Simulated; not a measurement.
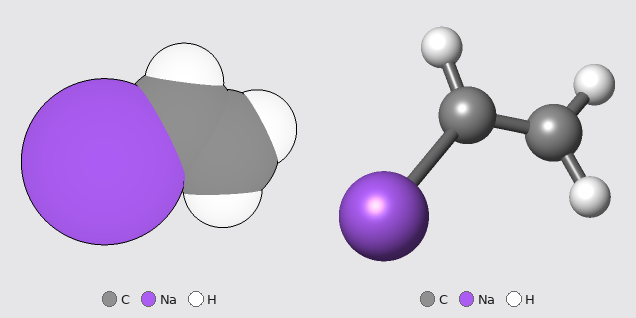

The same structure drawn twice, from different directions.

The geometry was computed by an optimisation with PBE0-D4/def2-TZVP. No frequency run is at hand to confirm it as a minimum.

Question: Give the formula.

Answer: C₂H₃Na, 6 atoms: 2 carbon, 3 hydrogen and 1 sodium.

Question: How many bonds of each kind are drawn?

Answer: 3 C–H, 1 C–C, 1 C–Na. Sticks follow a distance rule.

Question: Which point group does it belong to?

Answer: Cs.

Question: How many sets of symmetry-equivalent atoms are there?

Answer: 6: 1 C, 1 C, 1 Na, 1 H, 1 H, 1 H.

More results for the same structure follow; atom numbers are the same in all pictures, views and colours differ.

Shape

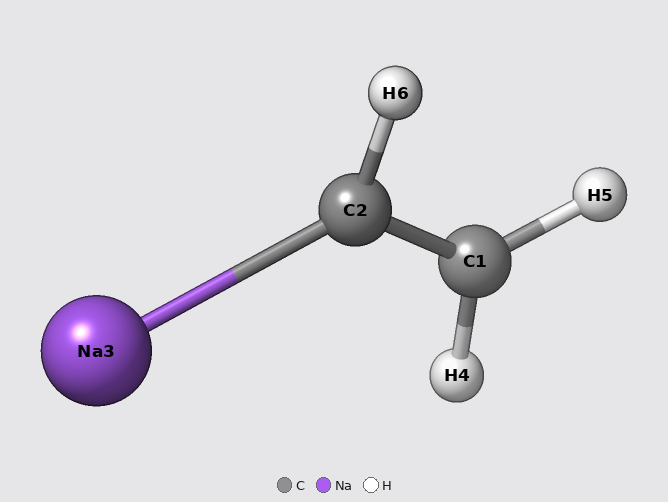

The atoms are numbered. No frequency run is at hand to confirm it as a minimum.

Give the bond lengths.

```
  bond  length (Å)
 C1–C2       1.338
 C1–H4       1.092
 C1–H5       1.096
C2–Na3       2.276
 C2–H6       1.098
```

Charges

The questions are on Mulliken charges. No frequency run is at hand to confirm it as a minimum. Level of theory: RKS PBE0-D4/def2-TZVP.

Question: Which atom carries the highest charge (most positive or least negative)?

Answer: Na3 (0.73 e).

Question: And the lowest?

Answer: C2 (−0.71 e).

List the Mulliken charges.

```csv
atom,value (e)
C1,−0.24
C2,−0.71
Na3,0.73
H4,0.07
H5,0.09
H6,0.07
```

Dipole moment

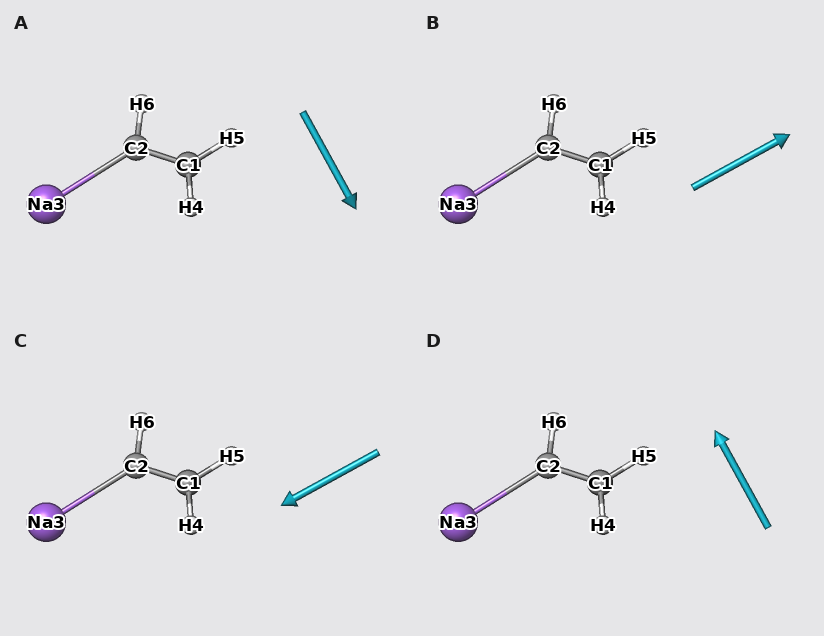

The same molecule four times, each with an arrow. No frequency run is at hand to confirm it as a minimum. Method: RKS PBE0-D4/def2-TZVP.

Question: Which arrow points along the dipole moment, from the negative to the positive end?

Answer: C. The dipole moment is 6.55 D; it points from the side of H5 to the side of Na3 (the outermost atoms at the two ends).

Electronic properties

No frequency run is at hand to confirm it as a minimum. Properties computed with RKS PBE0-D4/def2-TZVPP.

Question: Give the HOMO–LUMO gap at this level.

Answer: 3.54 eV.

Question: Estimate the HOMO energy (Kohn–Sham orbital).

Answer: −4.91 eV.

Mulliken values depend strongly on the basis set and can even reverse the polarity of a bond.

Wall-clock times with 6 atoms in the input: PBE0-D4/def2-TZVPP, 1.4 s; PBE0-D4/def2-TZVP, 8.5 s. They ran on 2 threads of Arm Neoverse V2. Launch command: `dft run in.yaml --threads 2 --pin off --events-out ev --progress --plain --max-ram 4352MiB`. Each time covers all that its run computed. The hosts were shared, and the program was a development build.
